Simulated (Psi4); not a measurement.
# Single-point calculation of N$_{2}$

System: N$_{2}$, SMILES N#N.
Method: HF/6-311G**, UHF (Psi4 1.11).

The geometry comes from this level: PBE0-D4/def2-TZVP.

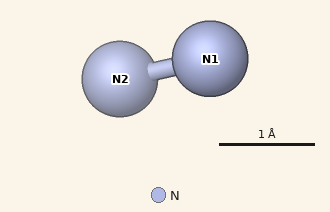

Fig. 1: The structure as given in the input (ball-and-stick view, seen at a tilt; atoms are numbered from 1 in the order of the input). Bond lengths as drawn: N–N 1.09 Å.

Key numbers:

- outcome: converged
- total energy: −108.970678 hartree
- basis functions: 36
- HOMO: −16.76 eV
- LUMO: 4.64 eV
- dipole moment: 0.00 D
- hardware: 1 thread of Intel Xeon @ 2.50GHz (Skylake/Cascade Lake), 192 GiB of memory available, shared host
- wall time: 2.8 s
- peak memory: 0.19 GiB

Remarks:

Settings chosen away from the usual ones: ints_tolerance set to 1e-08.

The input (input.json):
```
{
 "schema_name": "qcschema_input",
 "schema_version": 1,
 "molecule": {
  "schema_name": "qcschema_molecule",
  "schema_version": 2,
  "symbols": ["N", "N"],
  "geometry": [0.87966751, -0.28402584, 0.45315632, -0.87966751, 0.28402584, -0.45315632],
  "molecular_charge": 0,
  "molecular_multiplicity": 1
 },
 "driver": "energy",
 "model": {
  "method": "hf",
  "basis": "6-311G**"
 },
 "keywords": {
  "reference": "uhf",
  "scf_type": "pk",
  "ints_tolerance": 1e-08
 }
}
```

Launched with:
```bash
psi4 --qcschema input.json -n 1 --memory 1600MB
```

What the program printed:
```
Psi4 1.11 release

   => Loading Basis Set <=

    Name: 6-311G**
    Role: ORBITAL
    Keyword: BASIS

         ---------------------------------------------------------
                                   SCF
                              UHF Reference
                        1 Threads,   1525 MiB Core
         ---------------------------------------------------------

  ==> Geometry <==

    Molecular point group: d2h
    Full point group: D_inf_h

    Geometry (in Bohr), charge = 0, multiplicity = 1:

       Center              X                  Y                   Z               Mass
    ------------   -----------------  -----------------  -----------------  -----------------
         N            1.029483490054     0.000000000000     0.000000000000    14.003074004430
         N           -1.029483490054    -0.000000000000     0.000000000000    14.003074004430

  Running in d2h symmetry.

  Rotational constants: A = ************  B =      2.02816  C =      2.02816 [cm^-1]
  Rotational constants: A = ************  B =  60802.68835  C =  60802.68835 [MHz]
  Nuclear repulsion =   23.798341825492368

  Charge       = 0
  Multiplicity = 1
  Electrons    = 14
  Nalpha       = 7
  Nbeta        = 7

  ==> Algorithm <==

  SCF Algorithm Type is PK.
  DIIS enabled.
  MOM disabled.
  Fractional occupation disabled.
  Guess Type is SAD.
  Energy threshold   = 1.00e-06
  Density threshold  = 1.00e-06
  Integral threshold = 1.00e-08

  ==> Primary Basis <==

  Basis Set: 6-311G**
    Blend: 6-311G**
    Number of shells: 16
    Number of basis functions: 36
    Number of Cartesian functions: 38
    Spherical Harmonics?: true
    Max angular momentum: 2

  ==> Integral Setup <==

  Using in-core PK algorithm.
   Calculation information:
      Number of atoms:                   2
      Number of AO shells:              16
      Number of primitives:             34
      Number of atomic orbitals:        38
      Number of basis functions:        36

      Integral cutoff                 1.00e-08
      Number of threads:                 1

  Performing in-core PK
  Using 444222 doubles for integral storage.
  We computed 9309 shell quartets total.
  Whereas there are 9316 unique shell quartets.

  ==> DiskJK: Disk-Based J/K Matrices <==

    J tasked:                  Yes
    K tasked:                  Yes
    wK tasked:                  No
    Memory [MiB]:             1144
    Schwarz Cutoff:          1E-08

  Minimum eigenvalue in the overlap matrix is 9.8367122506E-03.
  Reciprocal condition number of the overlap matrix is 2.8319826469E-03.
    Using symmetric orthogonalization.

  ==> Pre-Iterations <==

  SCF Guess: Superposition of Atomic Densities via on-the-fly atomic UHF (no occupation information).

   -------------------------
    Irrep   Nso     Nmo
   -------------------------
     Ag         9       9
     B1g        4       4
     B2g        4       4
     B3g        1       1
     Au         1       1
     B1u        4       4
     B2u        4       4
     B3u        9       9
   -------------------------
    Total      36      36
   -------------------------

  ==> Iterations <==

                        Total Energy        Delta E     RMS |[F,P]|

   @UHF iter SAD:  -108.10553784518581   -1.08106e+02   0.00000e+00
   @UHF iter   1:  -108.96532122400808   -8.59783e-01   7.34260e-03 ADIIS/DIIS
   @UHF iter   2:  -108.97044607136782   -5.12485e-03   1.31022e-03 ADIIS/DIIS
   @UHF iter   3:  -108.97066283574065   -2.16764e-04   2.82552e-04 ADIIS/DIIS
   @UHF iter   4:  -108.97067780547582   -1.49697e-05   5.30402e-05 DIIS
   @UHF iter   5:  -108.97067835570513   -5.50229e-07   1.09355e-05 DIIS
   @UHF iter   6:  -108.97067837079753   -1.50924e-08   8.99973e-07 DIIS
  Energy and wave function converged.

  ==> Post-Iterations <==

   @Spin Contamination Metric:  -2.664535259E-15
   @S^2 Expected:                0.000000000E+00
   @S^2 Observed:               -2.664535259E-15
   @S   Expected:                0.000000000E+00
   @S   Observed:                0.000000000E+00

    Orbital Energies [Eh]
    ---------------------

    Alpha Occupied:

       1Ag   -15.679327     1B3u  -15.675620     2Ag    -1.479907
       2B3u   -0.773988     3Ag    -0.632665     1B1u   -0.615979
       1B2u   -0.615979

    Alpha Virtual:

       1B2g    0.170370     1B1g    0.170370     3B3u    0.557694
       4Ag     0.683429     2B1u    0.704752     2B2u    0.704752
       5Ag     0.813987     2B2g    0.899299     2B1g    0.899299
       4B3u    1.022888     5B3u    1.395341     6Ag     1.959436
       1B3g    1.959436     3B2u    2.018966     3B1u    2.018966
       1Au     2.504166     6B3u    2.504166     7Ag     2.745921
       3B1g    3.206405     3B2g    3.206405     7B3u    3.529874
       4B2u    3.995347     4B1u    3.995347     4B1g    4.342922
       4B2g    4.342922     8Ag     4.641041     8B3u    4.703379
       9Ag    36.324200     9B3u   37.757491

    Beta Occupied:

       1Ag   -15.679327     1B3u  -15.675620     2Ag    -1.479907
       2B3u   -0.773988     3Ag    -0.632665     1B1u   -0.615979
       1B2u   -0.615979

    Beta Virtual:

       1B2g    0.170370     1B1g    0.170370     3B3u    0.557694
       4Ag     0.683429     2B1u    0.704752     2B2u    0.704752
       5Ag     0.813987     2B2g    0.899299     2B1g    0.899299
       4B3u    1.022888     5B3u    1.395341     6Ag     1.959436
       1B3g    1.959436     3B2u    2.018966     3B1u    2.018966
       1Au     2.504166     6B3u    2.504166     7Ag     2.745921
       3B1g    3.206405     3B2g    3.206405     7B3u    3.529874
       4B2u    3.995347     4B1u    3.995347     4B1g    4.342922
       4B2g    4.342922     8Ag     4.641041     8B3u    4.703379
       9Ag    36.324200     9B3u   37.757491

    Final Occupation by Irrep:
             Ag   B1g   B2g   B3g    Au   B1u   B2u   B3u
    DOCC [     3,    0,    0,    0,    0,    1,    1,    2 ]
    SOCC [     0,    0,    0,    0,    0,    0,    0,    0 ]
    NA   [     3,    0,    0,    0,    0,    1,    1,    2 ]
    NB   [     3,    0,    0,    0,    0,    1,    1,    2 ]

  @UHF Final Energy:  -108.97067837079753

   => Energetics <=

    Nuclear Repulsion Energy =             23.7983418254923684
    One-Electron Energy =                -194.5911333696393797
    Two-Electron Energy =                  61.8221131733494857
    Total Energy =                       -108.9706783707975148

  UHF NO Occupations:
  HONO-2 :    2 Ag 2.0000000
  HONO-1 :    3 Ag 2.0000000
  HONO-0 :    2B3u 2.0000000
  LUNO+0 :    3B3u 0.0000000
  LUNO+1 :    2B2u 0.0000000
  LUNO+2 :    2B1u 0.0000000
  LUNO+3 :    4 Ag 0.0000000

Computation Completed

Properties will be evaluated at   0.000000,   0.000000,   0.000000 [a0]

Properties computed using the SCF density matrix

 Multipole Moments:

 ------------------------------------------------------------------------------------
     Multipole            Electronic (a.u.)      Nuclear  (a.u.)        Total (a.u.)
 ------------------------------------------------------------------------------------

 L = 1.  Multiply by 2.5417464519 to convert [e a0] to [Debye]
 Dipole X            :          0.0000000            0.0000000            0.0000000
 Dipole Y            :          0.0000000            0.0000000            0.0000000
 Dipole Z            :          0.0000000            0.0000000            0.0000000
 Magnitude           :                                                    0.0000000

 ------------------------------------------------------------------------------------

	total time  =          1 seconds =       0.02 minutes

    Psi4 run time: 0:00:01.19
```

File result.json:
```
{
 "driver": "energy",
 "model": {
  "method": "hf",
  "basis": "6-311G**"
 },
 "success": true,
 "return_result": -108.97067837079753,
 "properties": {
  "calcinfo_nbasis": 36,
  "calcinfo_nmo": 36,
  "calcinfo_nalpha": 7,
  "calcinfo_nbeta": 7,
  "calcinfo_natom": 2,
  "nuclear_repulsion_energy": 23.79834182549237,
  "return_energy": -108.97067837079753,
  "scf_one_electron_energy": -194.59113336963938,
  "scf_two_electron_energy": 61.822113173349486,
  "scf_dipole_moment": [0.0, 0.0, 0.0],
  "scf_total_energy": -108.97067837079753,
  "scf_iterations": 6
 }
}
```

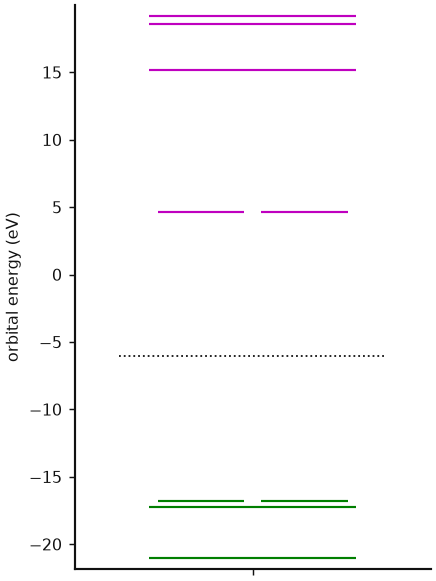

Fig. 2: Orbital energies near the frontier; the dotted line parts filled from empty levels, and levels within 0.02 eV of each other stand side by side. Highest filled −16.76 eV, lowest empty 4.64 eV, 21.40 eV apart.
